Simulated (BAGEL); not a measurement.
# Cu2H2 ((CuH)2 ring) at HF/6-31G(d) (density fitting with qzvpp-jkfit, spherical functions)

Aim: the vertical ionisation energy of Cu2H2 ((CuH)2 ring) at HF/6-31G* (density fitting with qzvpp-jkfit, spherical functions), from 2 runs. 

The calculation is run with BAGEL 1.2.2.

9 further runs of the same task are left out: 5 that didn't finish, 4 set aside as unsound or not needed.

## 1. The structure to begin with

Cu2H2: 4 atoms, total charge 0, spin state singlet. Geometry: a GFN1-xTB relaxation, a rough one for these elements and not checked as a minimum.

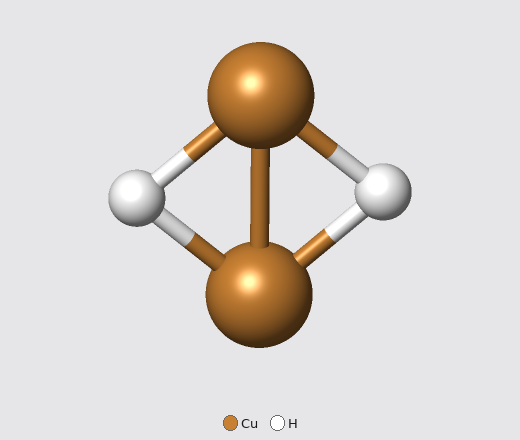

The structure, seen from a chosen angle (copper orange, hydrogen white).

## 2. A single-point energy at HF/6-31G(d) (density fitting with qzvpp-jkfit, spherical functions)

calc.json reads:

```json
{ "bagel": [

{
  "title": "molecule",
  "basis": "6-31gs.json",
  "df_basis": "qzvpp-jkfit",
  "angstrom": true,
  "geometry": [
    { "atom": "Cu", "xyz": [   -0.809180,   -0.057930,    0.769590 ] },
    { "atom": "H", "xyz": [    0.458000,    1.078540,    0.566770 ] },
    { "atom": "Cu", "xyz": [    0.808310,    0.058660,   -0.770690 ] },
    { "atom": "H", "xyz": [   -0.457130,   -1.079270,   -0.565670 ] }
  ]
},
{ "title": "hf" },
{ "title": "print", "file": "orbitals.molden", "orbitals": true }

]}
```

The basis set 6-31G* is read from a file made from the Basis Set Exchange's data (not shown).

On the command line:

```console
$ BAGEL_NUM_THREADS=1 BAGEL calc.json > calc.out
```

What it wrote:

```text
* using 1 threads per process

  ===============================================================
  ===============================================================

  *** Geometry ***

  { "atom" : "Cu", "xyz" : [     -1.529129,     -0.109472,      1.454314 ] },
  { "atom" : "H", "xyz" : [      0.865495,      2.038145,      1.071040 ] },
  { "atom" : "Cu", "xyz" : [      1.527485,      0.110851,     -1.456393 ] },
  { "atom" : "H", "xyz" : [     -0.863851,     -2.039525,     -1.068961 ] },

  Number of auxiliary basis functions:      564

  Since a DF basis is specified, we compute 2- and 3-index integrals:
    o Being stored without compression. Storage requirement is 0.023 GB

  Number of basis functions:       72
  Number of electrons      :       60

    * METHOD: MOLECULE                             0.98

  *** RHF ***

  === Nuclear Repulsion ===
   234.9563362704

      * DIIS with orbital gradients will be used.

  === RHF iteration (6-31gs.json) ===
      0      -3277.64354441          0.04485864           0.14
      1      -3276.36975703          0.07928282           0.18
      2      -3278.33559541          0.00281066           0.16
      3      -3278.34282321          0.00088393           0.17
      4      -3278.34361413          0.00035640           0.16
      5      -3278.34382456          0.00015307           0.17
      6      -3278.34388872          0.00007974           0.19
      7      -3278.34390413          0.00005993           0.19
      8      -3278.34390916          0.00001417           0.15
      9      -3278.34390962          0.00000485           0.15
     10      -3278.34390966          0.00000189           0.15
     11      -3278.34390967          0.00000101           0.16
     12      -3278.34390967          0.00000030           0.16
     13      -3278.34390967          0.00000014           0.13
     14      -3278.34390967          0.00000008           0.11
     15      -3278.34390967          0.00000005           0.16
     16      -3278.34390967          0.00000002           0.16
     17      -3278.34390967          0.00000001           0.16
    * SCF iteration converged.

    * Permanent dipole moment:
           (    0.001343,    -0.001270,     0.001975) a.u.

    * METHOD: HF                                   3.28

    * METHOD: PRINT                                0.01

  ===============================================================
```

Run time: 5.1 s. Hardware: 1 thread of Intel Xeon at 2.50GHz (Skylake/Cascade Lake), shared host.

## 3. The doublet cation at the same level

input.json reads:

```json
{ "bagel": [

{
  "title": "molecule",
  "basis": "6-31gs.json",
  "df_basis": "qzvpp-jkfit",
  "angstrom": "true",
  "geometry": [
    { "atom": "Cu", "xyz": [      -0.809180,      -0.057930,       0.769590 ] },
    { "atom": "H", "xyz": [       0.458000,       1.078540,       0.566770 ] },
    { "atom": "Cu", "xyz": [       0.808310,       0.058660,      -0.770690 ] },
    { "atom": "H", "xyz": [      -0.457130,      -1.079270,      -0.565670 ] }
  ]
},

{ "title": "uhf", "charge": 1, "nopen": 1 },

{ "title": "print", "file": "orbitals.molden", "orbitals": "true" }

]}
```

The basis set 6-31G* is read from a file made from the Basis Set Exchange's data (not shown).

On the command line:

```console
$ BAGEL_NUM_THREADS=1 BAGEL input.json > input.out
```

What it wrote:

```text
* using 1 threads per process

  ===============================================================
  ===============================================================

  *** Geometry ***

  { "atom" : "Cu", "xyz" : [     -1.529129,     -0.109472,      1.454314 ] },
  { "atom" : "H", "xyz" : [      0.865495,      2.038145,      1.071040 ] },
  { "atom" : "Cu", "xyz" : [      1.527485,      0.110851,     -1.456393 ] },
  { "atom" : "H", "xyz" : [     -0.863851,     -2.039525,     -1.068961 ] },

  Number of auxiliary basis functions:      564

  Since a DF basis is specified, we compute 2- and 3-index integrals:
    o Being stored without compression. Storage requirement is 0.023 GB

  Number of basis functions:       72
  Number of electrons      :       60

    * METHOD: MOLECULE                             1.07

  *** Open-shell HF ***

  === Nuclear Repulsion ===
   234.9563362704

      * DIIS with orbital gradients will be used.

  === UHF iteration (6-31gs.json) ===
      0      -3277.42455874          0.08801320           0.36
      1      -3277.13957489          0.11191387           0.30
      2      -3277.23919962          0.10430399           0.30
      3      -3278.10467144          0.00343114           0.34
      4      -3278.10765615          0.00112889           0.35
      5      -3278.10850254          0.00071062           0.34
      6      -3278.10888986          0.00040804           0.36
      7      -3278.10912686          0.00015012           0.36
      8      -3278.10917181          0.00009997           0.37
      9      -3278.10918419          0.00006647           0.32
     10      -3278.10919299          0.00002492           0.30
     11      -3278.10919392          0.00002357           0.38
     12      -3278.10919418          0.00002587           0.38
     13      -3278.10919408          0.00002477           0.40
     14      -3278.10919332          0.00001073           0.31
     15      -3278.10919349          0.00001383           0.33
     16      -3278.10919339          0.00000706           0.33
     17      -3278.10919348          0.00000587           0.31
     18      -3278.10919349          0.00000433           0.40
     19      -3278.10919349          0.00000247           0.36
     20      -3278.10919349          0.00000103           0.32
     21      -3278.10919349          0.00000046           0.33
     22      -3278.10919349          0.00000030           0.27
     23      -3278.10919349          0.00000021           0.26
     24      -3278.10919349          0.00000014           0.26
     25      -3278.10919349          0.00000010           0.27
     26      -3278.10919349          0.00000007           0.42
     27      -3278.10919349          0.00000006           0.42
     28      -3278.10919349          0.00000004           0.35
     29      -3278.10919349          0.00000003           0.34
     30      -3278.10919349          0.00000003           0.37
     31      -3278.10919349          0.00000002           0.34
     32      -3278.10919349          0.00000002           0.30
     33      -3278.10919349          0.00000002           0.30
     34      -3278.10919349          0.00000002           0.37
     35      -3278.10919349          0.00000001           0.34
     36      -3278.10919349          0.00000001           0.36
     37      -3278.10919349          0.00000001           0.37
     38      -3278.10919349          0.00000001           0.36
     39      -3278.10919349          0.00000001           0.39
    * SCF iteration converged.

    * S^2 (UHF) is 0.7759

    * Permanent dipole moment:
           (    0.000892,    -0.001139,     0.001483) a.u.

    * METHOD: UHF                                 14.17

    * METHOD: PRINT                                0.01

  ===============================================================
```

Wall time 16 s (1 thread of Intel Xeon at 2.50GHz (Skylake/Cascade Lake), shared host).

## 4. Summary of results

At HF/6-31G* (density fitting with qzvpp-jkfit, spherical functions):

| quantity | value |
| --- | --- |
| singlet Cu2H2: total energy | -3278.34391 Eh |
| singlet Cu2H2: dipole moment | 0.01 D |
| singlet Cu2H2: HOMO energy | -7.41 eV |
| singlet Cu2H2: LUMO energy | 0.79 eV |
| singlet Cu2H2: HOMO–LUMO gap | 8.20 eV |
| doublet cation: total energy | -3278.10919 Eh |
| doublet cation: ⟨S²⟩ | 0.776 |
| vertical ionisation energy (to the doublet cation) | 6.387 eV |

In words: The vertical ionisation energy comes to 6.39 eV (147 kcal/mol). −ε(HOMO) before ionisation, 7.41 eV, is 1.03 eV above this ionisation energy.
